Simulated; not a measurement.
**LuPd3: single-point calculation**

The run: single-point calculation of LuPd3 (Pm-3m, 4 atoms in the cell). Method and program: DFT PBE, scalar-relativistic, plane waves, PAW, no spin polarisation.

The structure was built on a prototype by a generator; it need not be a known phase.

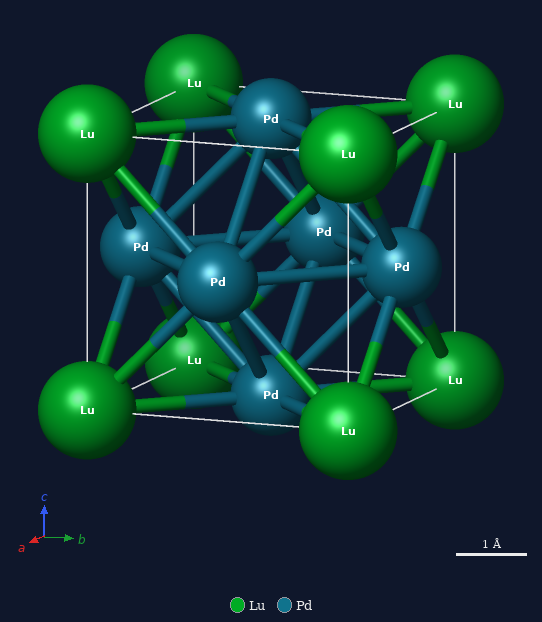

The input geometry (ball-and-stick view of the cell of the calculation, seen slightly off an axis). Near neighbours in the crystal (not all of them lie inside the picture): Lu has 12 Pd at 2.86 Å; Pd has 4 Lu at 2.86 Å and 8 Pd at 2.86 Å.

**Input**
```yaml
crystal:
  lattice:
    - [4.04238308, 0.0, 0.0]
    - [0.0, 4.04238308, 0.0]
    - [0.0, 0.0, 4.04238308]
  atoms:
    - { symbol: Lu, position: [0.0, 0.0, 0.0] }
    - { symbol: Pd, position: [0.0, 0.5, 0.5] }
    - { symbol: Pd, position: [0.5, 0.5, 0.0] }
    - { symbol: Pd, position: [0.5, 0.0, 0.5] }
basis:
  ecutwfc: 420
kpoints:
  mp_grid: { grid: [4, 4, 4] }
hamiltonian:
  xc: pbe
scf:
  occupations: { method: gaussian, width: 0.1 }
output:
  forces: true
  stress: true
  eigenvalues: true
```

Machine: 8 threads of Intel Xeon (Granite Rapids), 64 GiB of memory available, shared host.

Launched with:
```bash
dft run input.yaml --threads 8 --pin off --max-ram 14336MiB --backend cpu --events-out ev --progress --plain --runs-dir out
```

**The program's output**
```
Engine: dft, x86_64-unknown-linux-gnu
Pseudopotentials: kind: paw
Pseudopotential: Lu, paw, valence charge 25, recommended cutoff 420 eV (normal), Lu.paw
Pseudopotential: Pd, paw, valence charge 18, recommended cutoff 420 eV (normal), Pd.paw
Functional definition: PBE
  parameter kappa = 0.804
  parameter beta = 0.06672455060314922
  exchange = pbe_x(kappa = kappa, mu = beta*pi^2/3)
  correlation = pbe_c(beta = beta)
Crystal: 4 atoms, lattice volume = 66.056 Å³
Basis set: ecut = 420 eV, 1309 PW (Γ), exchange–correlation on 60×60×60 points (8 copies of the dense FFT grid, shifted against one another)
Bands: 48, of which v1, the nominal top of the filled ones, is band 40 counted from 1 (39 counted from 0)
Symmetry: 48 space group operations
Space group: Pm-3m (ITA 221), of the structure as read, at distance tolerance 4.0e-5 Å
k-points: 10 of 64
Non-local potential: Lu, projectors of the file, l = 0: 3, l = 1: 2, l = 2: 2, l = 3: 3
Non-local potential: Pd, projectors of the file, l = 0: 2, l = 1: 2, l = 2: 2, l = 3: 1
PAW form: soft (Blöchl's): semilocal exchange-correlation on the pseudo side does not see the compensation charge
PAW one-centre angular grid: Lu, 590 points (default); XC on 64 Gauss nodes
PAW one-centre angular grid: Pd, 590 points (default); XC on 64 Gauss nodes
Initial density: superposition of atomic densities (neutral atoms: chi_scale 0, normalization atom), corrected by the library's trained network
Initial wavefunctions: pseudopotential atomic-orbital guess
Functional: x = pbe(κ = 0.804, μ = 0.2195149727645171), c = pbe(β = 0.06672455060314922)
SCF iter   1: F=—  HF=-35654.509419 eV  |F-HF|=—  |Δ(HF+E_count)|=         —  Δρ=7.14e-3  dr2=2.92e-2  ethr=1.77e-3  ⟨swp⟩=6.3  Hψ=1996  notcnv=0
preconditioner: auto → Resta (q_TF=auto, 2.811 Å⁻¹)  ε∞=10.8  [insulator: Δε(μ)=0.380 eV  Ē_g=10.632 eV  σ=0.100 eV  W_gap=0.63  n_scr=26 (ndim 8)  ℏωp=33.3 eV  f_vac=0.000  D(μ)=1.68/eV (n_scr^D=6)  ε∞_Penn≈10.8]
SCF iter   2: F=—  HF=-35654.500888 eV  |F-HF|=—  |Δ(HF+E_count)|=   8.53e-3  Δρ=3.18e-3  dr2=5.87e-3  ethr=3.70e-5  ⟨swp⟩=2.1  Hψ=969  notcnv=0
SCF iter   3: F=—  HF=-35654.500536 eV  |F-HF|=—  |Δ(HF+E_count)|=   3.52e-4  Δρ=1.05e-3  dr2=6.87e-4  ethr=7.44e-6  ⟨swp⟩=2.4  Hψ=789  notcnv=0
automatic band count: iteration 3 solves 47 bands in place of 48: the levels show a gap, and the empty bands left out lie too high to hold charge; the band table lists the bands solved (type scf.n_extra_bands for more)
SCF iter   4: F=—  HF=-35654.500081 eV  |F-HF|=—  |Δ(HF+E_count)|=   4.55e-4  Δρ=5.89e-4  dr2=2.34e-4  ethr=8.70e-7  ⟨swp⟩=2.8  Hψ=905  notcnv=0
SCF iter   5: F=—  HF=-35654.500009 eV  |F-HF|=—  |Δ(HF+E_count)|=   7.21e-5  Δρ=1.95e-4  dr2=3.20e-5  ethr=2.96e-7  ⟨swp⟩=2.0  Hψ=711  notcnv=0
SCF iter   6: F=—  HF=-35654.500026 eV  |F-HF|=—  |Δ(HF+E_count)|=   1.71e-5  Δρ=7.65e-5  dr2=3.78e-6  ethr=4.05e-8  ⟨swp⟩=2.1  Hψ=783  notcnv=0
SCF iter   7: F=—  HF=-35654.500025 eV  |F-HF|=—  |Δ(HF+E_count)|=   4.83e-7  Δρ=1.53e-5  dr2=1.67e-7  ethr=4.79e-9  ⟨swp⟩=2.4  Hψ=830  notcnv=0
SCF iter   8: F=-35654.500025 eV  HF=-35654.500025 eV  |F-HF|=1.18e-8  |Δ(HF+E_count)|=   8.30e-9  Δρ=5.26e-6  dr2=1.44e-8  ethr=1.27e-10  ⟨swp⟩=9.3  Hψ=2579  notcnv=0
SCF 1 converged in 8 iterations: F = -35654.500025 eV  dr2 = 1.44e-8
  greatest PAW one-centre occupation: 0.999 electrons in one spin orbital (limit 2), on the Pd atom at site 1 (counted from 0), in its partial waves of l = 0
```

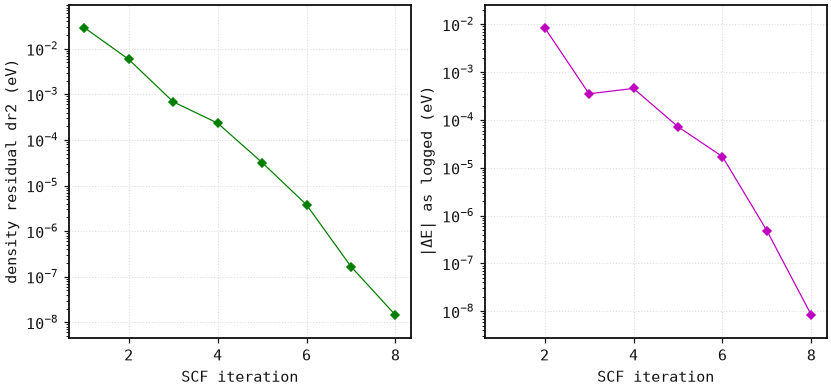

Convergence of the self-consistent field: density residual dr2 and size of the energy change against the SCF iteration. The residual falls at every step.

```
SCF converged after 8 iterations
Free energy (F): -35654.500025 eV
Harris-Foulkes:  -35654.500025 eV  (|F-HF|=1.18e-8)
Internal energy: -35654.490369 eV  (E = F + TS)
E sigma→0 (E₀):  -35654.495197 eV
Entropy (-TS):   -0.009657 eV (-2.414 meV/atom)
Fermi energy:    19.450315 eV
--- Per-component energies (eV) ---
  E_band       = -278.043809
  E_kinetic    = 1969.738416
  E_local      = -11278.928876  (includes V_loc(G=0)·N_el)
  E_nonlocal   = 1227.295710
  E_hartree    = 4671.359994
  E_xc         = -728.258708
  E_vxc        = -898.541190  (∫ρ·V_xc dr)
  E_paw        = -18627.073736  (= ΣΔE_a)
  E_vpaw       = -640.322393  (= ΣTr[D̂ρ^β])
  E_aug_tail   = 0.000576  (compensation charges beyond the density's cutoff)
  E_ewald      = -12888.623746
  E_smearing   = -0.009657  (= −TS)
  E_closure    = -0.000000  (closes the sum)
  Σ components = -35654.500025   (vs F -35654.500025, Δ=0.00e0)
--- Forces (eV/Å), atoms counted from 1 ---
  atom   1  Lu    -0.00000000    -0.00000000    -0.00000000
  atom   2  Pd     0.00000000     0.00000000     0.00000000
  atom   3  Pd     0.00000000    -0.00000000    -0.00000000
  atom   4  Pd     0.00000000    -0.00000000     0.00000000
  max |Σ_I F_I| component: 1.94e-28 eV/Å
--- Stress (GPa, compression-positive) ---
        5.154223      -0.000000       0.000000
       -0.000000       5.154223       0.000000
       -0.000000       0.000000       5.154223
  P = ⅓ Tr σ = 5.1542 GPa (51.542 kbar)
--- Band table (eV; the first three rows and the last of 10) ---
  k-point 0: bands = ["-64.5968", "-64.5641", "-64.5641", "-35.9583", "-30.4241", "-30.4241", "-30.4241", "-30.3498", "-30.3498", "-30.3498", "-30.1885", "-30.1885", "-30.1885", "-6.6953", "-6.6953", "-6.6953", "12.4972", "14.5216", "14.5216", "14.6271", "14.9396", "14.9396", "14.9396", "15.2843", "15.2843", "15.2843", "15.2962", "15.2962", "15.2962", "15.2986", "17.0734", "17.0734", "17.0734", "18.3688", "18.3688", "18.9216", "19.3675", "19.3675", "19.3675", "22.8717", "22.8717", "22.8717", "23.3675", "23.3675", "25.8914", "25.8914", "25.8914"]
  k-point 1: bands = ["-64.5926", "-64.5682", "-64.5641", "-35.9589", "-30.4107", "-30.4107", "-30.4032", "-30.3543", "-30.3543", "-30.3507", "-30.2095", "-30.1974", "-30.1974", "-6.7375", "-6.7000", "-6.7000", "13.2571", "14.7840", "14.9647", "14.9655", "15.0453", "15.1925", "15.1925", "15.2738", "15.2738", "15.3063", "15.3773", "15.4284", "15.4449", "15.4449", "16.7755", "17.2649", "17.2649", "18.0068", "18.3385", "18.3385", "18.3872", "18.5611", "19.3686", "20.0017", "22.5600", "22.5600", "22.9806", "24.1306", "25.7327", "26.6091", "26.6091"]
  k-point 2: bands = ["-64.5859", "-64.5750", "-64.5641", "-35.9594", "-30.3914", "-30.3914", "-30.3761", "-30.3642", "-30.3642", "-30.3517", "-30.2365", "-30.2068", "-30.2068", "-6.7792", "-6.7047", "-6.7047", "14.7738", "14.8300", "15.1028", "15.1320", "15.2222", "15.2314", "15.2314", "15.2696", "15.2696", "15.6469", "15.7379", "15.8027", "16.2813", "16.3693", "16.3693", "16.6899", "16.6899", "17.5744", "17.7516", "17.7516", "17.8267", "17.8389", "18.5268", "19.3696", "21.9101", "21.9101", "22.5696", "23.8971", "25.5918", "27.9168", "28.3565"]
  k-point 9: bands = ["-64.5749", "-64.5749", "-64.5749", "-35.9555", "-30.4467", "-30.4467", "-30.4467", "-30.3923", "-30.2848", "-30.2848", "-30.2848", "-30.1574", "-30.1574", "-6.7393", "-6.7393", "-6.7393", "14.5618", "14.6856", "14.6856", "14.6856", "15.2731", "15.2882", "15.2882", "15.2882", "15.2984", "15.2984", "15.2984", "16.5070", "16.5070", "16.5070", "17.1855", "17.1855", "17.1855", "17.4198", "17.4198", "19.0398", "19.0398", "19.0398", "20.2071", "20.8757", "20.8757", "20.8757", "22.3205", "22.3205", "22.3205", "25.5705", "25.5705"]
```

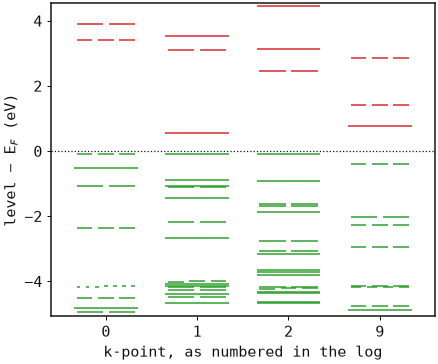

Kohn–Sham levels near the Fermi level (dotted) at the few k-points that the log prints; levels within 0.02 eV of each other stand side by side. The system is metallic on the full mesh.

**Summary**

| quantity | value |
| --- | --- |
| outcome | converged |
| space group (tolerance 0.01 Å) | Pm-3m (221) |
| electrons treated | 79 |
| free energy | −35654.5000 eV |
| Fermi energy | 19.450 eV |
| gap on the k-point mesh | none (metallic) |
| pressure | 5.15 GPa |
| largest force (length of the vector) | under 0.001 eV/Å |
| peak memory | 0.47 GiB |

The cell is under a pressure of 5.2 GPa at this level, so it is not at its equilibrium volume.

Time and hardware: the PBE single point behind this (4 atoms in its input) took 0.38 s of wall time on 8 threads of Intel Xeon 6975P-C (Granite Rapids). The machine was shared, and the program was a development build.
